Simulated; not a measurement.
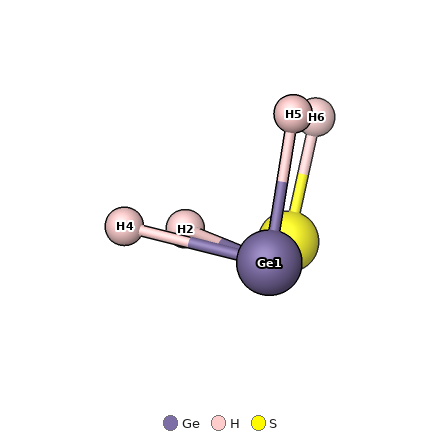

The system is the reacting system GeH4S (fragments GeH₂ + H₂S where the first distance is long, GeH₂S + H₂ where the second is long); the picture shows the reference structure. The first coordinate is: distance Ge1–S3 (bond that forms); the second: distance H2–S3 (bond that breaks). Relaxed at each point: all other coordinates. Grid: 9 × 9 points. Points are written as (first, second). Energies: kJ/mol, counted from a guessed transition structure relaxed with its forming and breaking bonds held. Energies and slopes of some neighbouring points disagree (a jump in structure or state, or too coarse a mesh). The reference is spin-restricted, so regions where a bond is pulled apart into radicals lie too high. All numbers below come from RKS PBE0-D4/def2-TZVP.

Its coordinates:

```csv
atom,x (Å),y (Å),z (Å)
Ge,-0.3497,-0.6688,-1.2219
H,0.3083,0.5734,-0.3215
S,1.3978,-0.1404,0.9108
H,-0.2285,1.0081,-1.0173
H,-1.5233,-0.6042,-0.1546
H,0.3956,-0.1681,1.8045
```

Range: distance Ge1–S3 (bond that forms) from 2.025 to 3.225 Å; distance H2–S3 (bond that breaks) from 1.224 to 2.724 Å.

Predict the map.

Answer. The lowest grid point is at (2.237 Å, 2.724 Å), −125 kJ/mol from a guessed transition structure relaxed with its forming and breaking bonds held. It lies in a valley that leaves the map towards separated partners. Some other grid points that lie below all their computed neighbours, which need not make them true minima: (2.530 Å, 1.335 Å) (23 kJ/mol higher). The highest grid point, (3.225 Å, 2.724 Å), lies 179 kJ/mol above the lowest.

```
second ↓, first →  2.025  2.114  2.237  2.377  2.530  2.692  2.863  3.041  3.225
            2.724    −91   −116   −125   −113    −88    −56    −19     19     55
            2.493    −87   −112   −121   −106    −83    −53    −18     18     52
            2.271    −80   −104   −100    −94    −75    −48    −17     16     47
            2.058    −64    −89    −78    −78    −64    −42    −16     12     39
            1.855      6    −27    −52    −60    −54    −39    −19      3     25
            1.664     48      6    −29    −47    −50    −43    −31    −17     −2
            1.489     −4    −40    −67    −80    −81    −76    −68    −57    −47
            1.335    −12    −51    −82    −98   −102    −98    −89    −79    −69
            1.224     16    −25    −58    −75    −79    −75    −67    −57    −47
```

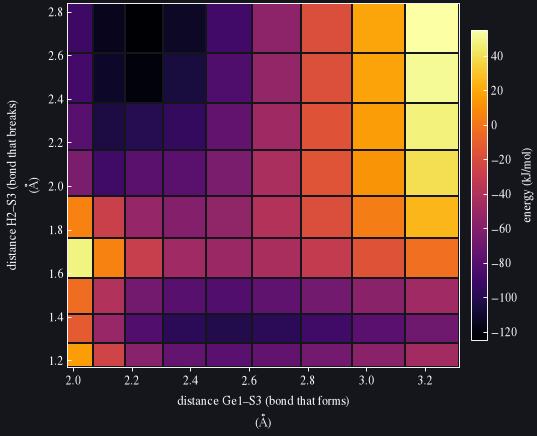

In the figure: one coloured cell a grid point.

The whole map (81 points run) took 25 min on 1 thread of Intel(R) Xeon(R) Platinum 8175M CPU @ 2.50GHz (Skylake/Cascade Lake) (shared host).
